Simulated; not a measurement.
# Calculations on H8CO6

## 1. Relaxation

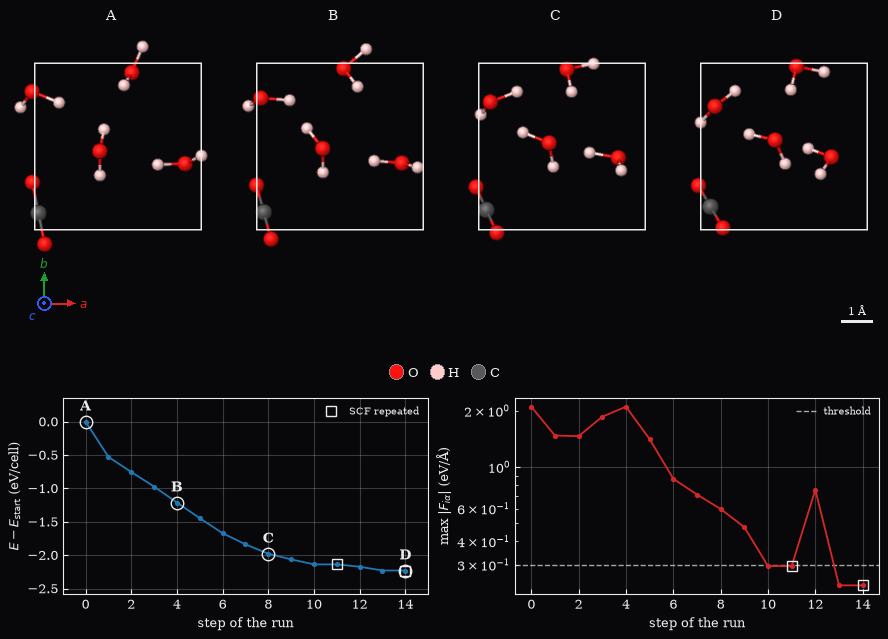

Frames of a relaxation of an amorphous cell of composition H8CO6, marked on the history of the run. The picture is a ball-and-stick view of the cell of the calculation, seen along the c axis.

The cell holds 4 H2O + 1 CO2. The run prepares the start of a later molecular dynamics calculation, from a guessed geometry.

These are results of DFT r2SCAN, scalar-relativistic, plane waves, PAW, not measurements.

Input
```yaml
accuracy: low
crystal:
  lattice:
    - [5.511272, 0.0, 0.0]
    - [0.0, 5.511272, 0.0]
    - [0.0, 0.0, 5.511272]
  atoms:
    - { symbol: O, position: [-0.0158592, 0.8287803, 0.6561892] }
    - { symbol: H, position: [-0.085695, 0.7343381, 0.525464] }
    - { symbol: H, position: [0.1459312, 0.762689, 0.674662] }
    - { symbol: O, position: [0.3902736, 0.4712096, 0.2560817] }
    - { symbol: H, position: [0.4157929, 0.6016197, 0.1410711] }
    - { symbol: H, position: [0.3914401, 0.3261699, 0.1568467] }
    - { symbol: O, position: [0.582486, 0.9428964, 0.9101724] }
    - { symbol: H, position: [0.6474561, 1.0986912, 0.9590838] }
    - { symbol: H, position: [0.5356738, 0.8669266, 1.0615747] }
    - { symbol: O, position: [0.9028244, 0.3959296, 0.3722217] }
    - { symbol: H, position: [1.0008659, 0.4439711, 0.5099363] }
    - { symbol: H, position: [0.7392923, 0.390328, 0.4363414] }
    - { symbol: C, position: [0.0228153, 0.0986311, 0.0387294] }
    - { symbol: O, position: [0.0597789, -0.0871743, 0.1379639] }
    - { symbol: O, position: [-0.0141483, 0.2844365, -0.0605051] }
basis:
  ecutwfc: 500.0
kpoints:
  mp_grid: { grid: [1, 1, 1] }
hamiltonian:
  xc: r2scan
scf:
  occupations: { method: fermi_dirac, width: 0.05 }
  lower_state_search: "off"
relax:
  f_tol: 0.3
  max_steps: 15
  adjacent_minimum: "off"
```

Launched with:
```bash
dft run input.yaml --threads 1 --pin off --max-ram 3072MiB --backend cpu --events-out ev --progress --plain --runs-dir out
```

What happens along the run?

The atom that moves furthest is H11 (1.77 Å along [−3 −1 1]). Largest moves by element: H 1.77 Å, O 1.11 Å, C 0.67 Å. The cell doesn't change. Among the contacts that change: C13–O14 1.179 → 1.158 Å, O1–H2 0.969 → 0.976 Å. Among the angles between lasting bonds that change: H8–O7–H9 104.0° → 101.4°, H11–O10–H12 104.0° → 106.0°. Over 12 accepted moves (14 points after the start) the energy falls by 2.230 eV per cell of the calculation. The largest force component left free by the constraints goes from 2.1 to 0.23 eV/Å. 2 steps only repeated the SCF at the same geometry. The forces were under the threshold at step 10 (counted from 0), but the run went on from there. Cost: 3.6 min on 1 thread of Intel(R) Xeon(R) Processor @ 2.50GHz (Skylake/Cascade Lake) (shared host), peak memory 0.52 GiB. From step 0 to 4: H5 moves most (0.64 Å), energy −1.212 eV per cell of the calculation. From step 4 to 8: H atoms move most (0.68 Å), energy −0.767 eV per cell of the calculation. From step 8 to 14: H11 moves most (0.77 Å), energy −0.251 eV per cell of the calculation.

```csv
step,"E − E(0), meV/atom","largest force component, eV/Å",note
0,0.00,2.1060,
1,-35.21,1.4767,
2,-50.35,1.4650,
3,-64.87,1.8632,
4,-80.81,2.1073,
5,-96.44,1.4126,
6,-111.45,0.8664,
7,-122.55,0.7136,
8,-131.92,0.5972,
9,-137.59,0.4775,
10,-142.59,0.2955,
11,-142.59,0.2956,"same geometry, SCF repeated"
12,-144.93,0.7565,
13,-148.68,0.2330,
14,-148.68,0.2328,"same geometry, SCF repeated"
```

Limits of the set-up: the program's low-accuracy preset was used; the periodic images lie only 5.5 Å apart, so the values are limited by the cell's size.

## 2. Dynamics

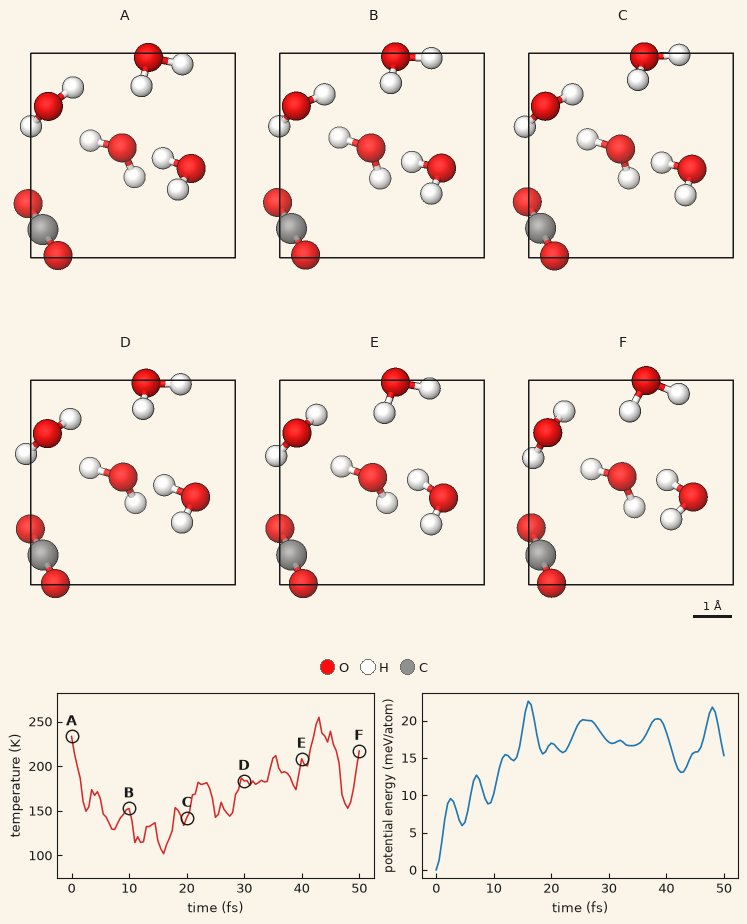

Molecular dynamics of a periodic cell with 4 H2O + 1 CO2 at 1.151 g/cm³, 50 fs long. Frames (A at 0 fs, B at 10 fs, C at 20 fs, D at 30 fs, E at 40 fs, F at 50 fs) and the history of the run. Style: ball-and-stick. Shown: the simulation cell, along the c axis.

Computed with DFT r2SCAN, scalar-relativistic, plane waves, PAW. Run with plane-wave cutoff 500 eV; k-point mesh 1 × 1 × 1; Fermi-Dirac smearing 0.05 eV; low-accuracy preset; Langevin thermostat (NVT); set temperature 250 K; time step 0.5 fs; friction 0.02 per fs.

**Describe the run.**

In the second half of the run the atoms are, in the root-mean-square, this far from where they began (common drift taken out): H 0.21 Å, O 0.12 Å, C 0.09 Å. The heavy atoms stay within a fraction of a molecule's size of their starting places; so short a run doesn't tell a liquid from a solid. The mean temperature in the second half is 190 K (standard deviation 28 K). The potential energy in the second half lies on average 17.7 meV per atom above the first frame.

Limits of the set-up: the program's low-accuracy preset was used; the periodic images lie only 5.5 Å apart, so the values are limited by the cell's size.

The run took 20 min on 1 thread of Intel(R) Xeon(R) Processor @ 2.50GHz (Skylake/Cascade Lake) (shared host), peak memory 0.52 GiB.

## 3. Dynamics

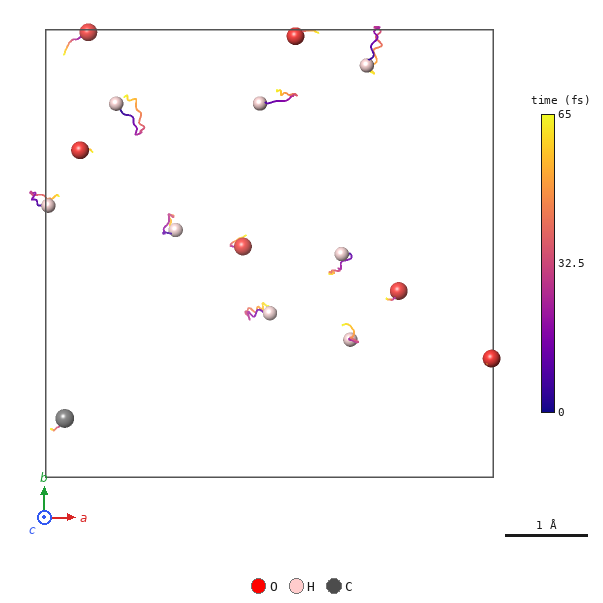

First-principles dynamics of a periodic cell with 4 H2O + 1 CO2 at 1.151 g/cm³, 65 fs long. It starts from the last geometry of an earlier run, with fresh velocities. Lines trace each atom's path, coloured by time; spheres stand at the starting positions. Seen along the c axis in the simulation cell.

The calculation used DFT r2SCAN, scalar-relativistic, plane waves, PAW. Settings: plane-wave cutoff 500 eV; k-point mesh 1 × 1 × 1; Fermi-Dirac smearing 0.05 eV; low-accuracy preset; Langevin thermostat (NVT); set temperature 250 K; time step 0.5 fs; friction 0.01 per fs.

Question: What do the traces tell about the motion?

Answer: Root-mean-square distances from the starting positions over the second half, with the common drift of all atoms taken out: H 0.33 Å, O 0.22 Å, C 0.19 Å. The heavy atoms stay within a fraction of a molecule's size of their starting places; so short a run doesn't tell a liquid from a solid.

Limits of the set-up: the program's low-accuracy preset was used; the periodic images lie only 5.5 Å apart, so the values are limited by the cell's size.
